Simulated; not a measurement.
# PbO₂: zone-centre modes as displacements

PbO₂, trigonal, space group P3̄m1 (No. 164), with a = 3.355 Å and c = 4.312 Å. The arrows show how the atoms move in one of the vibrations at the zone centre; half a period later all arrows turn round. Modes computed with LDA by linear response (a plane-wave cutoff of 420 eV and 12 × 12 × 8 k-points), at the computed lattice constants.

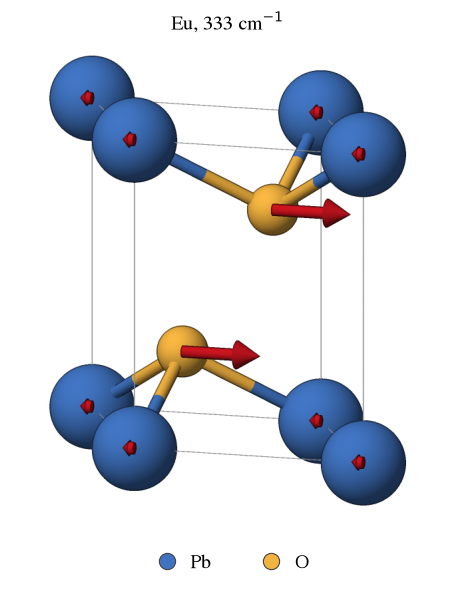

The Eu mode at 333 cm⁻¹ is twofold, so the motion can also point elsewhere; in it O has 87 % of the kinetic energy. The electric field that a polar vibration sets up near the zone centre splits off a longitudinal mode at a higher frequency, which isn't drawn here.

This is a hypothetical crystal: its structure was drawn up for calculations, not measured.

The run (DFPT phonons, LDA, PbO2, 3 atoms, k-mesh 12×12×8, cutoff 420 eV) took 7.6 min on 2 threads of Arm Neoverse V2, shared host.
